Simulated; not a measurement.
**Geometry relaxation of CH₈AlP**

CH₈AlP, computed with RKS PBE-D4/def2-SVP.

The input holds or restrains some coordinates. It belongs to a series of runs on one base structure; here: pulled along the bonds that form and break, towards end B. Figures and captions count atoms from 1; the log counts them from 0 in places.

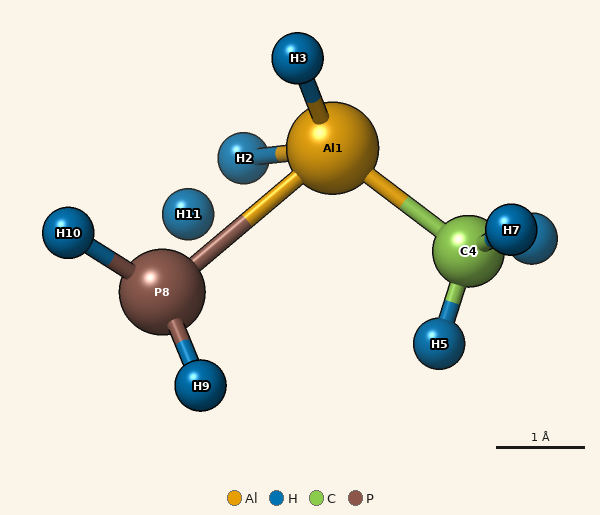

*The input geometry (ball-and-stick view, seen at a tilt; atoms are numbered from 1 in the order of the input). Sticks mark near contacts.*

Bond lengths as drawn: Al–C 1.97 Å, Al–H 1.56 to 1.91 Å, Al–P 2.58 Å, C–H 1.11 Å and H–P 1.42 Å.

Input
```yaml
crystal:
  periodic: [false, false, false]
  atoms:
    - { symbol: Al, position_ang: [0.0, 0.0, 0.0] }
    - { symbol: H, position_ang: [0.0, 0.0, 1.91] }
    - { symbol: H, position_ang: [1.351, 0.0, -0.78] }
    - { symbol: C, position_ang: [-1.706, 0.0, -0.985] }
    - { symbol: H, position_ang: [-2.2662, -0.9305, -0.7558] }
    - { symbol: H, position_ang: [-2.3102, 0.8797, -0.6796] }
    - { symbol: H, position_ang: [-1.5043, 0.0508, -2.0753] }
    - { symbol: P, position_ang: [0.1078, -2.446, 0.8135] }
    - { symbol: H, position_ang: [-0.6605, -3.268, -0.0528] }
    - { symbol: H, position_ang: [1.4574, -2.8876, 0.8103] }
    - { symbol: H, position_ang: [0.043, -0.9763, 1.965] }
basis:
  gaussian: { orbitals: def2-SVP }
hamiltonian:
  xc: pbe
  dispersion: d4
relax:
  f_tol: 0.15
  max_steps: 25
  restrain:
    - { distance: [0, 7], at: 2.28, k: 30.0 }
    - { distance: [10, 1], at: 0.66, k: 30.0 }
    - { distance: [0, 1], at: 2.76, k: 30.0 }
    - { distance: [10, 7], at: 2.62, k: 30.0 }
output:
  orbitals: {}
```

Launched with:
```bash
dft run input.yaml --threads 2 --pin off --max-ram 3072MiB --backend cpu --events-out ev --progress --plain --runs-dir out
```

Output
```
The last accepted step is kept in [file] (removed where the run ends without a failure and the disk answers)
Engine: dft, aarch64-unknown-linux-gnu
Functional definition: PBE
  parameter kappa = 0.804
  parameter beta = 0.06672455060314922
  exchange = pbe_x(kappa = kappa, mu = beta*pi^2/3)
  correlation = pbe_c(beta = beta)
1022 factors; their error is unknown
mean field evaluation 1: about -17026.2681 eV, gradient 5.6e1 eV
mean field evaluation 2: about -17004.8578 eV, gradient 8.8e1 eV
mean field evaluation 4: about -17034.6992 eV, gradient 5.5e0 eV
mean field evaluation 8: about -17034.8260 eV, gradient 2.5e-1 eV
mean field evaluation 16: about -17034.7918 eV, gradient 4.0e-4 eV
mean field -17034.79178495 eV, -626.0170515004 hartree, gradient 3.4e-5 eV, S^2 0.000000; 0 other end points of the search recorded, 0 dependent functions left out
the calculation of the forces begins
reference -17034.79182433 eV, -626.0170529473 hartree; 21, 21 occupied and 69, 69 virtual orbitals, 1022 factors
relax step   1: F+E_penalty+E_count = -17035.00179299 eV  Δ(F+E_penalty+E_count) = +0.000e0 eV  max|allowed force component| = 2.443e0 eV/Å  E_restraint = 22.18985313 eV  max|allowed force component, restraints' pulls added| = 2.768e1 eV/Å  Δτ_max = 0.0000 Å  (28 SCF iters, accepted)
  distance Al 0 - P 7 = 2.5800 Å
  distance H 10 - H 1 = 0.9788 Å
  distance Al 0 - H 1 = 1.9100 Å
  distance H 10 - P 7 = 1.8682 Å
these checks for a lower state are left out or cut short: starts, cluster_reference, orbital_swaps, neighbouring_geometries, increment
1022 factors; their error is unknown
mean field -17034.96583469 eV, -626.0234477103 hartree, gradient 1.2e-5 eV, S^2 0.000000; 0 other end points of the search recorded, 0 dependent functions left out
[... from here on the field's lines of each further geometry are left out, up to the last ...]
relax step   2: F+E_penalty+E_count = -17035.16869985 eV  Δ(F+E_penalty+E_count) = -1.669e-1 eV  max|allowed force component| = 2.951e0 eV/Å  E_restraint = 8.32165799 eV  max|allowed force component, restraints' pulls added| = 1.536e1 eV/Å  Δτ_max = 0.1941 Å  (31 SCF iters, accepted)
relax step   3: F+E_penalty+E_count = -17035.45286103 eV  Δ(F+E_penalty+E_count) = -2.842e-1 eV  max|allowed force component| = 3.542e0 eV/Å  E_restraint = 1.75590000 eV  max|allowed force component, restraints' pulls added| = 7.152e0 eV/Å  Δτ_max = 0.1947 Å  (31 SCF iters, accepted)
relax step   4: F+E_penalty+E_count = -17035.98819537 eV  Δ(F+E_penalty+E_count) = -5.353e-1 eV  max|allowed force component| = 3.364e0 eV/Å  E_restraint = 0.04384592 eV  max|allowed force component, restraints' pulls added| = 2.252e0 eV/Å  Δτ_max = 0.1943 Å  (27 SCF iters, accepted)
relax step   5: F+E_penalty+E_count = -17036.47002660 eV  Δ(F+E_penalty+E_count) = -4.818e-1 eV  max|allowed force component| = 2.452e0 eV/Å  E_restraint = 0.06346372 eV  max|allowed force component, restraints' pulls added| = 1.049e0 eV/Å  Δτ_max = 0.1948 Å  (26 SCF iters, accepted)
relax step   6: F+E_penalty+E_count = -17036.61052775 eV  Δ(F+E_penalty+E_count) = -1.405e-1 eV  max|allowed force component| = 1.884e0 eV/Å  E_restraint = 0.06728039 eV  max|allowed force component, restraints' pulls added| = 2.759e-1 eV/Å  Δτ_max = 0.2000 Å  (26 SCF iters, accepted)
relax step   7: F+E_penalty+E_count = -17036.62084632 eV  Δ(F+E_penalty+E_count) = -1.032e-2 eV  max|allowed force component| = 1.875e0 eV/Å  E_restraint = 0.07045534 eV  max|allowed force component, restraints' pulls added| = 3.509e-1 eV/Å  Δτ_max = 0.1124 Å  (26 SCF iters, accepted)
relax step   8: F+E_penalty+E_count = -17036.63100903 eV  Δ(F+E_penalty+E_count) = -1.016e-2 eV  max|allowed force component| = 1.957e0 eV/Å  E_restraint = 0.06726522 eV  max|allowed force component, restraints' pulls added| = 1.750e-1 eV/Å  Δτ_max = 0.1457 Å  (25 SCF iters, accepted)
the calculation of the forces begins
reference -17036.44413904 eV, -626.0777743932 hartree; 21, 21 occupied and 69, 69 virtual orbitals, 1022 factors
relax step   9: F+E_penalty+E_count = -17036.63882907 eV  Δ(F+E_penalty+E_count) = -7.820e-3 eV  max|allowed force component| = 1.915e0 eV/Å  E_restraint = 0.07019235 eV  max|allowed force component, restraints' pulls added| = 8.267e-2 eV/Å  Δτ_max = 0.0486 Å  (26 SCF iters, accepted)
  distance Al 0 - P 7 = 2.2986 Å
  distance H 10 - H 1 = 0.7252 Å
  distance Al 0 - H 1 = 2.7547 Å
  distance H 10 - P 7 = 2.6275 Å
1022 factors; their error is unknown
mean field evaluation 96: about -17036.4441 eV, gradient 4.4e-5 eV
```

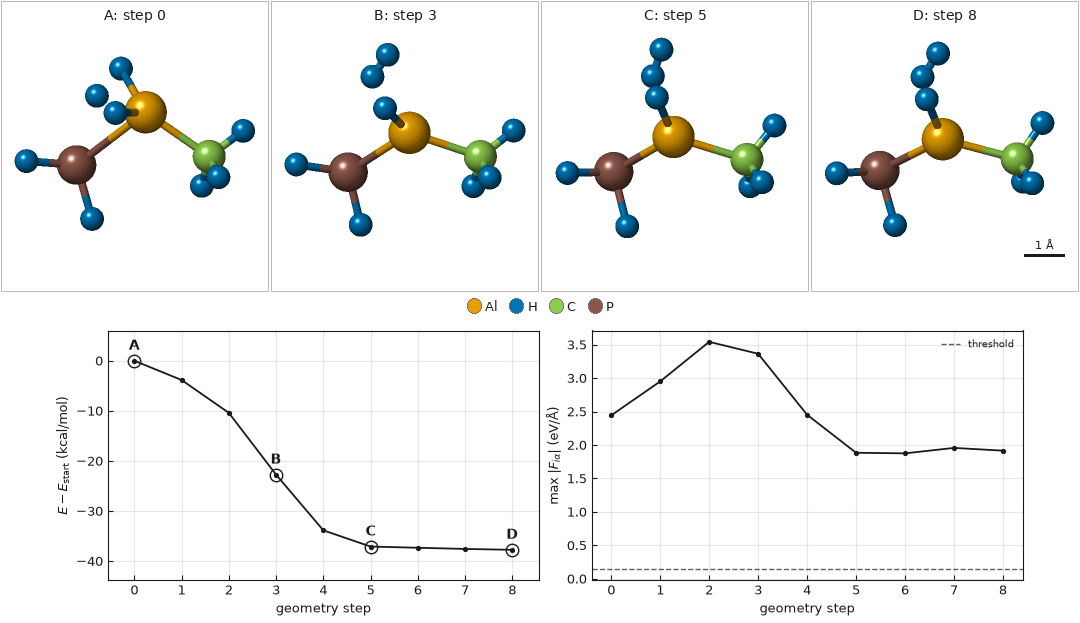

*Frames of the restrained relaxation (ball-and-stick view, seen at a tilt) above the curves, on which the letters mark them (the first geometry is step 0 here and step 1 in the log).*

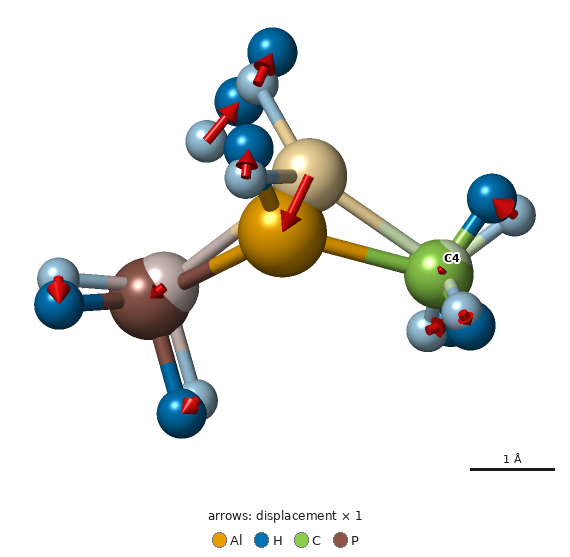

*Start (faint) and end (solid) with the displacements as red arrows, at true length (ball-and-stick view, seen at a tilt). The two geometries are laid on each other by the best rigid fit.*

The atom that moves furthest after the best rigid fit is Al1 (0.76 Å). By element the largest moves are Al 0.76 Å, H 0.62 Å, P 0.23 Å, C 0.08 Å. Among the contacts that change: Al1–H2 1.910 → 2.755 Å, Al1–P8 2.580 → 2.299 Å, H2–H11 0.979 → 0.725 Å, Al1–H3 1.560 → 1.604 Å. New bonds form: H2–H11 (0.98 → 0.73 Å). Among the angles that change: H3–Al1–P8 97.0° → 120.5°, C4–Al1–P8 101.2° → 118.5°, Al1–P8–H9 109.5° → 94.4°. The energy falls by 37.8 kcal/mol in 8 geometry steps. The largest force component goes from 2.4 to 1.9 eV/Å. (Atoms are counted from 1 in the order of the input.)

```
mean field -17036.44410006 eV, -626.0777729606 hartree, gradient 1.7e-5 eV, S^2 0.000000; 1 other end points of the search recorded, 0 dependent functions left out
the calculation of the forces begins
reference -17036.44413904 eV, -626.0777743932 hartree; 21, 21 occupied and 69, 69 virtual orbitals, 1022 factors
Total energy: -17036.63886805 eV, -626.0849305524 hartree
Atom 0 at     0.053361    -0.681120    -0.324737 Å, force    -0.021889     0.491784    -0.189177 eV/Å
Atom 1 at    -0.130532     0.297286     2.243830 Å, force    -0.058859     1.915350     0.228288 eV/Å
Atom 2 at     1.363490     0.229792    -0.488633 Å, force     0.012356    -0.010556     0.003779 eV/Å
Atom 3 at    -1.693380    -0.068149    -0.989348 Å, force     0.082674    -0.015286     0.055373 eV/Å
Atom 4 at    -2.527591    -0.723175    -0.670665 Å, force    -0.049098    -0.013466    -0.013773 eV/Å
Atom 5 at    -1.903143     0.961576    -0.632638 Å, force    -0.031102     0.041971    -0.010000 eV/Å
Atom 6 at    -1.694049    -0.026248    -2.099221 Å, force    -0.018659     0.004135    -0.028264 eV/Å
Atom 7 at     0.155282    -2.675715     0.813065 Å, force     0.073293    -0.711022     0.142029 eV/Å
Atom 8 at    -0.492333    -3.430926    -0.229381 Å, force     0.000359    -0.010338     0.005231 eV/Å
Atom 9 at     1.489971    -3.042210     0.415437 Å, force    -0.016117     0.016817    -0.015221 eV/Å
Atom 10 at    -0.109075    -0.419010     2.132590 Å, force     0.027042    -1.709388    -0.178264 eV/Å
Dipole moment:    -0.093293     0.066388    -0.149960 e Å
```

Trajectory as extended XYZ (Å, eV, eV/Å), 9 frames, from step=1 to step=9
```
11
Properties=species:S:1:pos:R:3:forces:R:3 step=1 energy=-17035.00179
Al    0.0000    0.0000    0.0000    0.0508  -2.4431  -0.0439
H     0.0000    0.0000    1.9100    0.1532   0.1529   0.0541
H     1.3510    0.0000   -0.7800    0.7177   0.8556   0.0610
C    -1.7060    0.0000   -0.9850   -0.3026   0.5902   0.6611
H    -2.2662   -0.9305   -0.7558   -0.0236   0.1474  -0.0065
H    -2.3102    0.8797   -0.6796   -0.3063  -0.0944  -0.2837
H    -1.5043    0.0508   -2.0753    0.1172   0.0353   0.0862
P     0.1078   -2.4460    0.8135   -0.1151   1.0256   0.5500
H    -0.6605   -3.2680   -0.0528    0.1405  -0.3710  -0.0566
H     1.4574   -2.8876    0.8103    0.0434  -0.2974  -0.3774
H     0.0430   -0.9763    1.9650   -0.4752   0.3988  -0.6441
11
Properties=species:S:1:pos:R:3:forces:R:3 step=2 energy=-17035.16870
Al    0.0065   -0.1101   -0.1423   -0.1488  -2.9509   0.4027
H     0.0031   -0.0238    2.1026    0.0917   1.3771   0.1591
H     1.3705    0.0096   -0.7882    1.2596   1.1009  -0.2137
C    -1.7178    0.0030   -0.9885   -0.4558   0.5957   0.3745
H    -2.2683   -0.9294   -0.7561   -0.0760   0.0882  -0.0024
H    -2.3147    0.8811   -0.6815   -0.2998   0.0198  -0.2367
H    -1.5048    0.0515   -2.0754   -0.0334   0.0572  -0.0481
P     0.1155   -2.4702    0.7031   -0.1803   1.9143   1.5753
H    -0.6688   -3.2865   -0.0683   -0.1759  -1.1640  -1.1062
H     1.4612   -2.8942    0.8029    0.1997  -0.4790  -0.6375
H     0.0296   -0.8087    2.0621   -0.1811  -0.5594  -0.2671
11
Properties=species:S:1:pos:R:3:forces:R:3 step=3 energy=-17035.45286
Al    0.0102   -0.2608   -0.2656    0.0821  -2.3427   0.3238
H     0.0028    0.0142    2.2536   -0.0113   3.5422   0.5371
H     1.4002    0.0361   -0.7940    1.1083   1.0472  -0.1291
C    -1.7291    0.0097   -0.9888   -0.3362   0.2927   0.0583
H    -2.2716   -0.9266   -0.7568   -0.2180   0.0731  -0.0758
H    -2.3205    0.8852   -0.6835   -0.2173   0.1452  -0.0981
H    -1.5088    0.0541   -2.0761   -0.2258   0.0558  -0.1061
P     0.1156   -2.4833    0.6124    0.2690   2.0251   1.7544
H    -0.6720   -3.3171   -0.1024   -0.4619  -1.4812  -1.2913
H     1.4626   -2.9051    0.7847    0.0055  -0.4554  -0.6360
H     0.0225   -0.6843    2.1869    0.0055  -2.9020  -0.3373
11
Properties=species:S:1:pos:R:3:forces:R:3 step=4 energy=-17035.98820
Al    0.0281   -0.4369   -0.3458    0.5398  -0.4030  -0.2810
H     0.0068    0.1157    2.3554    0.0037   3.3642   0.3960
H     1.4546    0.1178   -0.7780    0.0580   0.4568   0.1807
C    -1.7351    0.0109   -0.9886    0.0960  -0.1070  -0.0520
H    -2.3009   -0.9160   -0.7703   -0.3172   0.0777  -0.1241
H    -2.3162    0.8938   -0.6792    0.0073   0.1263   0.0408
H    -1.5368    0.0602   -2.0826   -0.2943   0.0542  -0.0876
P     0.0994   -2.5160    0.5917    0.1166   0.7727   1.6127
H    -0.6579   -3.3867   -0.1602   -0.1372  -0.9645  -0.8546
H     1.4539   -2.9412    0.7314   -0.0731  -0.3656  -0.5631
H     0.0162   -0.5795    2.2967    0.0004  -3.0117  -0.2678
11
Properties=species:S:1:pos:R:3:forces:R:3 step=5 energy=-17036.47003
Al    0.0629   -0.5671   -0.3559    0.2136   0.5543  -0.3080
H     0.0521    0.2371    2.3140    0.2715   2.4522   0.1648
H     1.4374    0.2628   -0.6491   -0.2910  -0.1351   0.1752
C    -1.7178   -0.0132   -0.9835    0.0903  -0.4229  -0.1536
H    -2.3829   -0.8885   -0.7962   -0.0886   0.2164  -0.0550
H    -2.2302    0.9064   -0.6384    0.1720   0.0126   0.0667
H    -1.5899    0.0610   -2.0899   -0.1642   0.0834   0.0311
P     0.0511   -2.5990    0.7134    0.1777  -0.4803   0.6643
H    -0.5716   -3.4724   -0.2309    0.1374  -0.0300  -0.2390
H     1.4266   -3.0342    0.6181   -0.2522  -0.0186  -0.2247
H    -0.0257   -0.4708    2.2686   -0.2665  -2.2319  -0.1218
11
Properties=species:S:1:pos:R:3:forces:R:3 step=6 energy=-17036.61053
Al    0.0673   -0.6206   -0.3057   -0.0346   0.3739  -0.2982
H     0.0592    0.2974    2.3039    0.3655   1.8839   0.4334
H     1.3870    0.2790   -0.4735   -0.0414  -0.0145   0.0379
C    -1.6972   -0.0882   -0.9909   -0.1541   0.0341  -0.0703
H    -2.4837   -0.8420   -0.7558    0.1087   0.1321   0.0401
H    -2.0333    0.9015   -0.6035    0.0255  -0.1129  -0.0693
H    -1.6659   -0.0047   -2.1026    0.0253   0.0638   0.0863
P     0.0676   -2.6458    0.7767    0.0768  -0.7085   0.3067
H    -0.5176   -3.4114   -0.2895   -0.0230   0.0383  -0.0768
H     1.4161   -3.0601    0.5066    0.0434   0.0147  -0.0216
H    -0.0875   -0.3831    2.1046   -0.3921  -1.7047  -0.3682
11
Properties=species:S:1:pos:R:3:forces:R:3 step=7 energy=-17036.62085
Al    0.0657   -0.6788   -0.3341    0.0727   0.6286  -0.0040
H    -0.0286    0.3156    2.2361    0.1448   1.8750   0.2417
H     1.3631    0.2591   -0.4650    0.0100  -0.0599  -0.0417
C    -1.6879   -0.0879   -0.9828    0.1572  -0.1320  -0.0683
H    -2.4860   -0.7953   -0.7135   -0.2279  -0.2220   0.0252
H    -1.9889    0.9004   -0.6068    0.0105   0.3509   0.1834
H    -1.6752    0.0040   -2.0842   -0.0168  -0.0233  -0.2336
P     0.1061   -2.6691    0.8133    0.0088  -0.6730   0.0893
H    -0.5123   -3.3553   -0.2942    0.0228  -0.0886   0.0324
H     1.4475   -3.0729    0.4824   -0.0074   0.0138  -0.0454
H    -0.0913   -0.3979    2.1191   -0.1745  -1.6695  -0.1791
11
Properties=species:S:1:pos:R:3:forces:R:3 step=8 energy=-17036.63101
Al    0.0598   -0.6844   -0.3257   -0.0247   0.4932  -0.1857
H    -0.1421    0.3028    2.2402   -0.0382   1.9565   0.2797
H     1.3548    0.2531   -0.4793    0.0048  -0.0444   0.0011
C    -1.6907   -0.0808   -0.9856    0.1750  -0.0218   0.0873
H    -2.5296   -0.7151   -0.6388   -0.0446  -0.0026  -0.0408
H    -1.8554    0.9553   -0.6259   -0.1069   0.0771  -0.0561
H    -1.6985   -0.0514   -2.0957   -0.0629   0.0251  -0.0066
P     0.1511   -2.6785    0.8104    0.1367  -0.7465   0.1114
H    -0.4926   -3.4216   -0.2443   -0.0078   0.0004   0.0175
H     1.4852   -3.0482    0.4067   -0.0367   0.0208   0.0167
H    -0.1299   -0.4091    2.1083    0.0052  -1.7577  -0.2244
11
Properties=species:S:1:pos:R:3:forces:R:3 step=9 energy=-17036.63883
Al    0.0534   -0.6811   -0.3247   -0.0219   0.4918  -0.1892
H    -0.1305    0.2973    2.2438   -0.0589   1.9154   0.2283
H     1.3635    0.2298   -0.4886    0.0124  -0.0106   0.0038
C    -1.6934   -0.0681   -0.9893    0.0827  -0.0153   0.0554
H    -2.5276   -0.7232   -0.6707   -0.0491  -0.0135  -0.0138
H    -1.9031    0.9616   -0.6326   -0.0311   0.0420  -0.0100
H    -1.6940   -0.0262   -2.0992   -0.0187   0.0041  -0.0283
P     0.1553   -2.6757    0.8131    0.0733  -0.7110   0.1420
H    -0.4923   -3.4309   -0.2294    0.0004  -0.0103   0.0052
H     1.4900   -3.0422    0.4154   -0.0161   0.0168  -0.0152
H    -0.1091   -0.4190    2.1326    0.0270  -1.7094  -0.1783
```

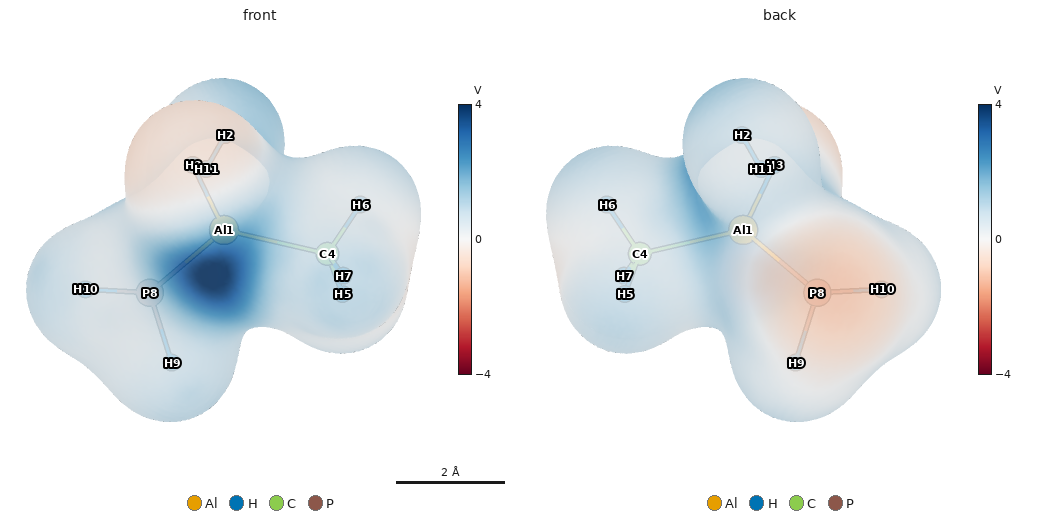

*The molecular electrostatic potential painted on the density surface at 0.004 e/bohr³, seen at a tilt and from behind; red is negative and blue positive.*

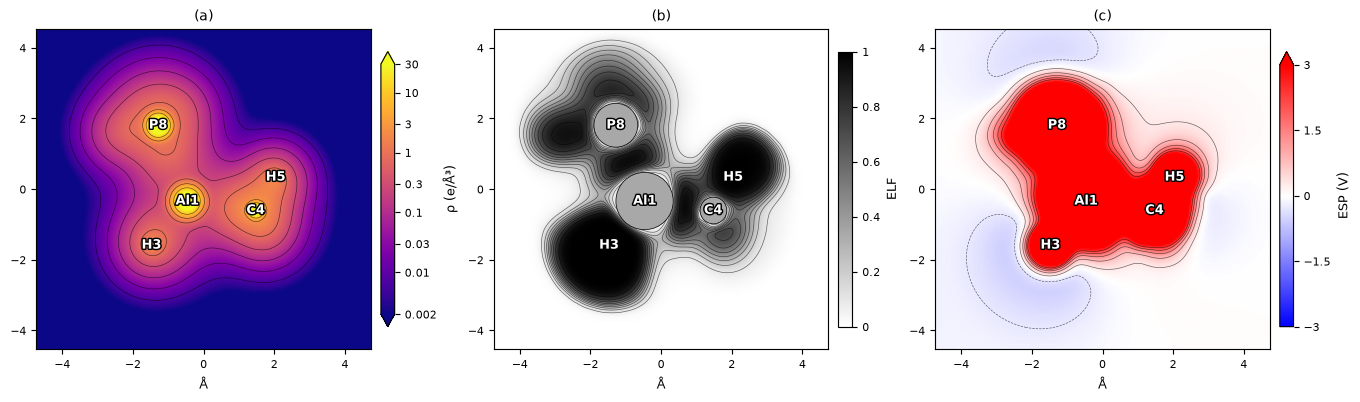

*(a) electron density; (b) electron localisation function; (c) molecular electrostatic potential on the plane of atoms H3, Al1 and C4. Grey discs, where drawn, cover atomic cores.*

The section cuts through Al, H, C and P sites. Al–P (2.30 Å): ρ at the midpoint is about 0.6 e/Å³; the ELF peaks at about 0.95 between the atoms, which marks a shared electron pair. Al–H (1.60 Å): ρ is about 0.51 e/Å³ halfway; the ELF climbs to about 1 towards the hydrogen.

Key numbers

- outcome: converged under the restraints of the input
- total energy: −17036.6389 eV
- mean-field energy: −17036.4441 eV
- largest force (length of the vector) at the end, held atoms and coordinates included: 1.930 eV/Å
- hardware: 2 threads of Arm Neoverse V1, 24 GiB of memory available, shared host
- wall time: 15 s (CPU time 29 s)
- peak memory: 0.13 GiB
